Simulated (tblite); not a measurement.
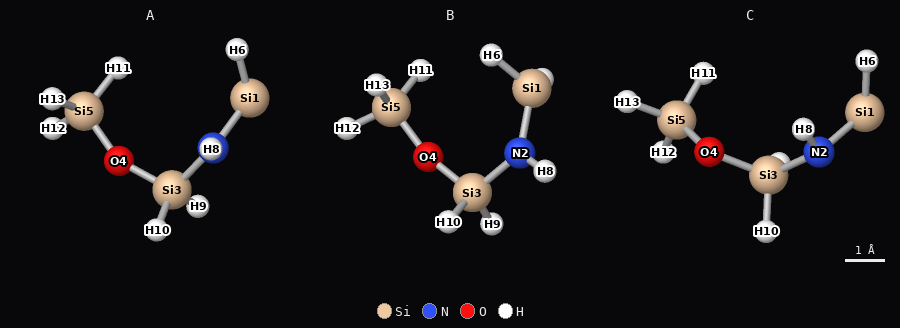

3 geometries from one relaxation of Si3NH8O (multiplicity 2), in shuffled order. The picture is a ball-and-stick view, seen at a tilt.

The calculation used GFN2-xTB geometry optimisation, gas phase (tblite 0.8.0). 

> Put them in the order of the run, from the start to the converged end.

C, A, B. They are steps 0, 117, 205, at +20.4 kcal/mol, +1.14 kcal/mol relative to the last. The atom that moves furthest after the best rigid fit is an H atom (1.96 Å). By element the largest moves are H 1.96 Å, O 1.21 Å, Si 1.07 Å, N 0.33 Å. Near-neighbour distances that change, for instance: Si–Si 2.870 → 3.177 Å, O–Si 1.718 → 1.616 Å, O–Si 1.689 → 1.613 Å, H–N 1.063 → 1.006 Å. Among the angles between lasting bonds that change: Si–O–Si 114.8° → 159.1°, Si–N–Si 114.6° → 128.5°, Si–N–H 106.0° → 116.8°. Among other motions, groups turn about O–Si by about 150°, O–Si by about 140°. Over 205 geometry steps the energy falls by 20.4 kcal/mol.

Time and hardware: the GFN2-xTB geometry optimisation behind this (13 atoms in its input) took 1.1 s of wall time on one thread of Arm Neoverse V2, with a peak memory of 0.18 GiB. The host was shared, so the time is rough.
